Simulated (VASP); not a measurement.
## GaN (F-43m) under a change of volume

How do the elastic response and the band edges of GaN follow a change of volume?

Method: LDA; plane waves and PAW (Ga_d, N); cell typed or built by script, in the first sound run; inputs show where later runs differ, in VASP 6.6.1.

**1. The starting structure**

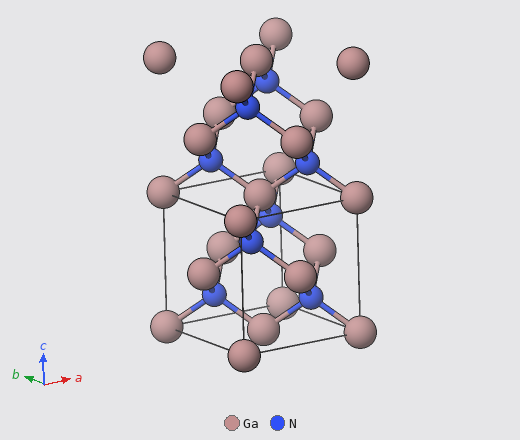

The cell as given, from a free direction (gallium pink, nitrogen blue). 1×1×2 cells are drawn. This picture shows the conventional cell, with its axes. Bonds to atoms that aren't drawn are left out. Some periodic images of atoms are drawn too.

Structure file:

```
Ga N
1.0
     0.00000    2.25000    2.25000
     2.25000    0.00000    2.25000
     2.25000    2.25000    0.00000
Ga N
1 1
Cartesian
  0.0000 0.0000 0.0000
  1.1250 1.1250 1.1250
```

**2. Relax the crystal, LDA**

The series starts from the cell that this level prefers, so that zero strain is near zero stress.

This step took 2 runs in a row; the last is shown.

Level: LDA; plane waves and PAW (Ga_d, N); cell typed or built by script.

Input file INCAR:

```
SYSTEM = GaN
PREC = Accurate
ENCUT = 600
EDIFF = 1E-07
NELM = 120
ISMEAR = 0
SIGMA = 0.02
LREAL = .FALSE.
ALGO = Normal
GGA = CA
NBANDS = 15
LASPH = .TRUE.
LORBIT = 11
LWAVE = .FALSE.
LCHARG = .FALSE.
KPAR = 12
IBRION = 2
NSW = 40
ISIF = 3
EDIFFG = -0.005
POTIM = 0.4
```

Input file POSCAR:

```
GaN
1.0
    0.0000000000      2.2313343091      2.2313343091
    2.2313343091      0.0000000000      2.2313343091
    2.2313343091      2.2313343091      0.0000000000
Ga N
1 1
Direct
    0.0000000000      0.0000000000      0.0000000000
    0.2500000000      0.2500000000      0.2500000000
```

Input file KPOINTS:

```
Automatic mesh
0
Gamma
11 11 11
0 0 0
```

PAW data sets: Ga_d and N (LDA family, release 64).

The run is started by

```console
> mpirun -np 12 vasp_std
```

The log of the run:

```text
[banner, memory and clock lines left out]
running   12 mpi-ranks, on    1 nodes
[...]
|                                                                             |
|           W    W    AA    RRRRR   N    N  II  N    N   GGGG   !!!           |
|           W    W   A  A   R    R  NN   N  II  NN   N  G    G  !!!           |
|           W    W  A    A  R    R  N N  N  II  N N  N  G       !!!           |
|           W WW W  AAAAAA  RRRRR   N  N N  II  N  N N  G  GGG   !            |
|           WW  WW  A    A  R   R   N   NN  II  N   NN  G    G                |
|           W    W  A    A  R    R  N    N  II  N    N   GGGG   !!!           |
|                                                                             |
|     For optimal performance we recommend to set                             |
|       NCORE = 2 up to number-of-cores-per-socket                            |
|     NCORE specifies how many cores store one orbital (NPAR=cpu/NCORE).      |
|     This setting can greatly improve the performance of VASP for DFT.       |
[...]
|     Unfortunately you need to use the default for GW and RPA                |
|     calculations (for HF NCORE is supported but not extensively tested      |
|     yet).                                                                   |
|                                                                             |

 LDA part: xc-table for (Slater(with rela. corr.)+CA(PZ))
 , standard interpolation
 POSCAR, INCAR and KPOINTS ok, starting setup
[...]
entering main loop
       N       E                     dE             d eps       ncg     rms          rms(c)
DAV:   1     0.857532580153E+02    0.85753E+02   -0.10353E+04  1880   0.234E+03
DAV:   2    -0.962955588987E+01   -0.95383E+02   -0.88750E+02  1925   0.361E+02
DAV:   3    -0.159400123772E+02   -0.63105E+01   -0.62836E+01  1827   0.774E+01
DAV:   4    -0.160128846994E+02   -0.72872E-01   -0.72858E-01  2165   0.873E+00
[...]
DAV:  11    -0.139446167820E+02    0.68215E-04   -0.22576E-04  2527   0.281E-01    0.128E-02
DAV:  12    -0.139446187308E+02   -0.19488E-05   -0.17683E-05  1939   0.487E-02    0.284E-03
DAV:  13    -0.139446186893E+02    0.41504E-07   -0.66328E-07  2552   0.156E-02
   1 F= -.13944619E+02 E0= -.13944619E+02  d E =-.139446E+02
[...]
reached required accuracy - stopping structural energy minimisation
```

The job ended after 4.6 s (12 MPI ranks of Intel Xeon 6975P-C (Granite Rapids), shared host; peak memory 1.9 GiB).

Lines that name or quote the potential files are left out of all logs, and their timing lines are given in words.

Parts of OUTCAR (step 2):

```text
  Total        0.0013547      0.0013547      0.0013547      0.0000000      0.0000000      0.0000000
  in kB        0.0976821      0.0976821      0.0976821      0.0000000      0.0000000      0.0000000
  external PRESSURE =       0.0976821 kB  Pullay stress =       0.0000000 kB

 POSITION                                       TOTAL-FORCE (eV/Angst)
 -----------------------------------------------------------------------------------
      0.00000      0.00000      0.00000         0.000000      0.000000      0.000000
      1.11567      1.11567      1.11567        -0.000000     -0.000000     -0.000000
 -----------------------------------------------------------------------------------
    total drift:                               -0.000000     -0.000000      0.000000

  FREE ENERGIE OF THE ION-ELECTRON SYSTEM (eV)
  ---------------------------------------------------
  free  energy   TOTEN  =       -13.9446186893 eV

  energy  without entropy=      -13.9446186893  energy(sigma->0) =      -13.94461869

 reached required accuracy - stopping structural energy minimisation

[... 3 further parts left out ...]
[key lines of the parts left out:]
E-fermi :   5.4486
```

Numbers from this step:

| Quantity | Value |
| --- | --- |
| energy(sigma→0) of the program | -13.9446 eV |
| stress, compression positive | xx, yy, zz 0.01, 0.01, 0.01 GPa |
| volume | 22.219 Å³ |
| ionic steps | 1 |

**3. Relax at fixed volume, LDA**

One member in full: the volume is scaled by 1.06, and the cell is held.

Level: LDA; plane waves and PAW (Ga_d, N); cell typed or built by script.

Edit INCAR of step 2 so:

```diff
@@ -15,7 +15,8 @@
 LCHARG = .FALSE.
-KPAR = 12
+KPAR = 3
 IBRION = 2
 NSW = 40
-ISIF = 3
-EDIFFG = -0.005
+ISIF = 2
+EDIFFG = -0.004
 POTIM = 0.4
+MAXMIX = 40
```

Input file POSCAR:

```
GaN
1.0
    0.0000000000      2.2750970727      2.2750970727
    2.2750970727      0.0000000000      2.2750970727
    2.2750970727      2.2750970727      0.0000000000
Ga N
1 1
Direct
    0.0000000000      0.0000000000      0.0000000000
    0.2500000000      0.2500000000      0.2500000000
```

KPOINTS is that of step 2.

The run is started by

```console
> mpirun -np 3 vasp_std
```

The log of the run:

```text
[banner, memory and clock lines left out]
running    3 mpi-ranks, on    1 nodes
[...]
LDA part: xc-table for (Slater(with rela. corr.)+CA(PZ))
 , standard interpolation
 POSCAR, INCAR and KPOINTS ok, starting setup
[...]
entering main loop
       N       E                     dE             d eps       ncg     rms          rms(c)
DAV:   1     0.899041297884E+02    0.89904E+02   -0.10247E+04  1856   0.231E+03
DAV:   2    -0.905702562709E+01   -0.98961E+02   -0.90631E+02  1953   0.368E+02
DAV:   3    -0.157766285193E+02   -0.67196E+01   -0.66893E+01  1834   0.782E+01
DAV:   4    -0.158582766593E+02   -0.81648E-01   -0.81630E-01  2152   0.923E+00
[...]
DAV:  12    -0.139007889211E+02   -0.12842E-05   -0.18870E-05  1848   0.426E-02    0.257E-03
DAV:  13    -0.139007890756E+02   -0.15445E-06   -0.63281E-07  2226   0.718E-03    0.115E-02
DAV:  14    -0.139007889970E+02    0.78588E-07   -0.21087E-07  1806   0.354E-03
   1 F= -.13900789E+02 E0= -.13900789E+02  d E =-.139008E+02
[...]
reached required accuracy - stopping structural energy minimisation
```

It took 6 s on 3 MPI ranks; peak memory 0.44 GiB; 14 s of CPU time.

From OUTCAR (step 3):

```text
  Total       -1.5207431     -1.5207431     -1.5207431      0.0000000      0.0000000      0.0000000
  in kB     -103.4514666   -103.4514666   -103.4514666      0.0000000      0.0000000      0.0000000
  external PRESSURE =    -103.4514666 kB  Pullay stress =       0.0000000 kB

 POSITION                                       TOTAL-FORCE (eV/Angst)
 -----------------------------------------------------------------------------------
      0.00000      0.00000      0.00000        -0.000000     -0.000000     -0.000000
      1.13755      1.13755      1.13755         0.000000      0.000000      0.000000
 -----------------------------------------------------------------------------------
    total drift:                                0.000000      0.000000      0.000000

  FREE ENERGIE OF THE ION-ELECTRON SYSTEM (eV)
  ---------------------------------------------------
  free  energy   TOTEN  =       -13.9007889970 eV

  energy  without entropy=      -13.9007889970  energy(sigma->0) =      -13.90078900

[... 2 parts as in an earlier step ...]

[... 2 further parts left out ...]
[key lines of the parts left out:]
E-fermi :   4.8011
```

Read from the output:

| Item | Value |
| --- | --- |
| energy(sigma→0) of the program | -13.9008 eV |
| stress, compression positive | xx, yy, zz -10.35, -10.35, -10.35 GPa |
| ionic steps | 1 |

**4. Band edges, TB-mBJ with spin-orbit coupling**

Short lines in KPOINTS_OPT sample the zone centre along and across the axis, for masses, and the other valleys.

Level: TB-mBJ, spin-orbit coupling; plane waves and PAW (Ga_d, N); cell typed or built by script.

Input file INCAR:

```
SYSTEM = GaN
PREC = Accurate
ENCUT = 600
EDIFF = 1E-06
NELM = 150
ISMEAR = 0
SIGMA = 0.02
LREAL = .FALSE.
ALGO = Normal
METAGGA = MBJ
LASPH = .TRUE.
LNONCOLLINEAR = .TRUE.
MAGMOM = 0 0 0 0 0 0
NBANDS = 28
GGA_COMPAT = .FALSE.
LSORBIT = .TRUE.
LWAVE = .FALSE.
LCHARG = .FALSE.
KPAR = 3
```

POSCAR is that of step 3.

Input file KPOINTS:

```
Automatic mesh
0
Gamma
9 9 9
0 0 0
```

Input file KPOINTS_OPT:

```
Line mode
6
Line-mode
Reciprocal
  0.00000000   0.00000000   0.00000000
  0.01810465   0.01810465   0.00000000

  0.00000000   0.00000000   0.00000000
 -0.00000000  -0.01810465  -0.01810465

  0.31000000   0.31000000   0.00000000
  0.50000000   0.50000000   0.00000000

  0.00000000   0.31000000   0.31000000
  0.00000000   0.50000000   0.50000000

  0.45000000   0.45000000   0.45000000
  0.50000000   0.50000000   0.50000000

  0.45000000   0.00000000   0.00000000
  0.50000000   0.00000000   0.00000000

  0.42500000   0.42500000   0.00000000
  0.42500000   0.44310465   0.01810465

  0.50000000   0.50000000   0.50000000
  0.48719808   0.51280192   0.50000000
```

The run is started by

```console
> mpirun -np 3 vasp_ncl
```

The log of the run:

```text
[banner, memory and clock lines left out]
running    3 mpi-ranks, on    1 nodes
[...]
|                                                                             |
|               ----> ADVICE to this user running VASP <----                  |
|                                                                             |
|     You enforced a specific xc type in the INCAR file but a different       |
|     [... a line on the potential file left out ...]
|     I HOPE YOU KNOW WHAT YOU ARE DOING!                                     |
|                                                                             |

 LDA part: xc-table for (None), standard interpolation
 POSCAR, INCAR and KPOINTS ok, starting setup
[...]
entering main loop
       N       E                     dE             d eps       ncg     rms          rms(c)
DAV:   1     0.125430202811E+03    0.12543E+03   -0.93207E+03  3532   0.247E+03
DAV:   2    -0.141747683424E+02   -0.13960E+03   -0.12984E+03  3300   0.489E+02
DAV:   3    -0.331259765882E+02   -0.18951E+02   -0.18537E+02  3552   0.140E+02
DAV:   4    -0.337523681252E+02   -0.62639E+00   -0.62400E+00  3444   0.267E+01
[...]
DAV:  38    -0.294524087672E+02    0.24452E-03   -0.26674E-08  1592   0.215E-03    0.257E-04
DAV:  39    -0.294522776795E+02    0.13109E-03   -0.19871E-08  1604   0.204E-03    0.222E-05
DAV:  40    -0.294522769487E+02    0.73081E-06   -0.74515E-09  1596   0.144E-03
   1 F= -.29452277E+02 E0= -.29452277E+02  d E =-.138920E-12  mag=    -0.0000    -0.0000     0.0000
 Start KPOINTS_OPT (optional k-point list driver)
k-point batch [1-48\48]
       N       E                     dE             ncg
DAV:   1     0.398764447484E+04   -0.21090E+05     3176
DAV:   2    -0.270522173733E+04   -0.66929E+04     2816
DAV:   3    -0.352927601319E+04   -0.82405E+03     3140
DAV:   4    -0.355372747822E+04   -0.24451E+02     2944
DAV:   5    -0.355418687462E+04   -0.45940E+00     3144
DAV:   6    -0.355420468467E+04   -0.17810E-01     3632
DAV:   7    -0.355420497078E+04   -0.28611E-03     3292
DAV:   8    -0.355420497284E+04   -0.20672E-05     2308
DAV:   9    -0.355420497312E+04   -0.27682E-06     1772
```

Wall time 1.9 min (3 MPI ranks); peak memory 0.99 GiB; 5.8 min of CPU time.

OUTCAR, selected parts (step 4):

```text
  LATTYP: Found a face centered cubic cell.
 ALAT       =     4.5501941454

 Subroutine GETGRP returns: Found 24 space group operations
 (whereof 24 operations were pure point group operations)

The static configuration has the point symmetry T_d .

 Found     55 irreducible k-points:

   k-points           NKPTS =     55   k-points in BZ     NKDIM =     55   number of bands    NBANDS=     28

   dimension x,y,z NGX =    28 NGY =   28 NGZ =   28
   dimension x,y,z NGXF=    56 NGYF=   56 NGZF=   56

   ENCUT  =  600.0 eV  44.10 Ry    6.64 a.u.   6.43  6.43  6.43*2*pi/ulx,y,z

   NELECT =      18.0000    total number of electrons

 E-fermi :   5.5859

 k-point     1 :       0.0000    0.0000    0.0000
  band No.  band energies     occupation
    ...
     14       5.4901      1.00000
     15       5.4981      1.00000
     16       5.4981      1.00000
     17       5.4982      1.00000
     18       5.4982      1.00000
     19       8.1856      0.00000
     20       8.1856      0.00000
     21      16.8053      0.00000
     22      16.8053      0.00000
     23      17.1226      0.00000
    ...

 k-point     2 :       0.1111    0.0000    0.0000
  band No.  band energies     occupation
    ...
     14       4.4117      1.00000
     15       5.3774      1.00000
     16       5.3774      1.00000
     17       5.3812      1.00000
     18       5.3882      1.00000
     19       9.0581      0.00000
     20       9.0581      0.00000
     21      16.4065      0.00000
     22      16.4065      0.00000
     23      17.1316      0.00000
    ...

  Total     -113.5147702   -113.5147702   -113.5147702      0.0000000     -0.0000000      0.0000000
  in kB    -7722.0599025  -7722.0599025  -7722.0599025      0.0000000     -0.0000000      0.0000000
  external PRESSURE =   -7722.0599025 kB  Pullay stress =       0.0000000 kB

 POSITION                                       TOTAL-FORCE (eV/Angst)
 -----------------------------------------------------------------------------------
      0.00000      0.00000      0.00000        -0.000000     -0.000000     -0.000000
      1.13755      1.13755      1.13755         0.000000      0.000000      0.000000
 -----------------------------------------------------------------------------------
    total drift:                                0.000001      0.000001      0.000001

  FREE ENERGIE OF THE ION-ELECTRON SYSTEM (eV)
  ---------------------------------------------------
  free  energy   TOTEN  =       -29.4522769487 eV

  energy  without entropy=      -29.4522769487  energy(sigma->0) =      -29.45227695

 Spin-Orbit-Coupling matrix elements
 Ion:    1  E_soc:     -0.0094247
 Ion:    2  E_soc:     -0.0000806

[... 1 part as in an earlier step ...]

[... 7 further parts left out ...]
```

**5. Band edges, r2SCAN with spin-orbit coupling**

Short lines in KPOINTS_OPT sample the zone centre along and across the axis, for masses, and the other valleys.

Level: r2SCAN, spin-orbit coupling; plane waves and PAW (Ga_d, N); cell typed or built by script.

Edit INCAR of step 4 so:

```diff
@@ -4,3 +4,3 @@
 EDIFF = 1E-06
-NELM = 150
+NELM = 100
 ISMEAR = 0
@@ -9,3 +9,3 @@
 ALGO = Normal
-METAGGA = MBJ
+METAGGA = R2SCAN
 LASPH = .TRUE.
```

POSCAR is that of step 4.

KPOINTS is that of step 4.

KPOINTS_OPT is that of step 4.

The run is started by

```console
> mpirun -np 3 vasp_ncl
```

The log of the run:

```text
[banner, memory and clock lines left out]
running    3 mpi-ranks, on    1 nodes
[...]
[... a notice as in an earlier step ...]

 LDA part: xc-table for (None), standard interpolation
 POSCAR, INCAR and KPOINTS ok, starting setup
[...]
entering main loop
       N       E                     dE             d eps       ncg     rms          rms(c)
DAV:   1     0.241119353355E+01    0.24112E+01   -0.96635E+03  3544   0.259E+03
DAV:   2    -0.142043046427E+03   -0.14445E+03   -0.13479E+03  3240   0.523E+02
DAV:   3    -0.161323066558E+03   -0.19280E+02   -0.18939E+02  3588   0.143E+02
DAV:   4    -0.161943905845E+03   -0.62084E+00   -0.61858E+00  3380   0.271E+01
[...]
DAV:  17    -0.157006902293E+03    0.29352E-05   -0.87942E-06  4012   0.625E-02    0.268E-02
DAV:  18    -0.157006903964E+03   -0.16717E-05   -0.70332E-06  3316   0.435E-02    0.287E-03
DAV:  19    -0.157006904280E+03   -0.31569E-06   -0.17381E-06  2400   0.118E-02
   1 F= -.15700690E+03 E0= -.15700690E+03  d E =-.260829E-46  mag=     0.0000    -0.0000    -0.0000
 Start KPOINTS_OPT (optional k-point list driver)
k-point batch [1-48\48]
       N       E                     dE             ncg
DAV:   1     0.315510016663E+04   -0.21922E+05     3152
DAV:   2    -0.362289864309E+04   -0.67780E+04     2808
DAV:   3    -0.450035765972E+04   -0.87746E+03     3108
DAV:   4    -0.452853575836E+04   -0.28178E+02     2972
DAV:   5    -0.452901553344E+04   -0.47978E+00     3096
DAV:   6    -0.452903298403E+04   -0.17451E-01     3552
DAV:   7    -0.452903334110E+04   -0.35708E-03     3316
DAV:   8    -0.452903334673E+04   -0.56298E-05     2436
DAV:   9    -0.452903334694E+04   -0.20949E-06     1764
```

It took 3.3 min on 3 MPI ranks; peak memory 1 GiB.

(Part 1 of 2 ends here.)

[Lines on the potential files, build, host, timing and source positions are cut from VASP's logs without a mark.]

[Logs are printed without paths, hosts, clocks, repeated set-up lines and the standing remarks that a program may print on its own settings, such as how far it seeks lower states.]

[Hosts, paths, dates, database ids (printed as entryN), source tags and the programs' standing remarks are cut or masked in the printed files.]

[In band tables of VASP the shares of atoms and orbitals are scaled to a sum of 1 inside the atoms' spheres.]
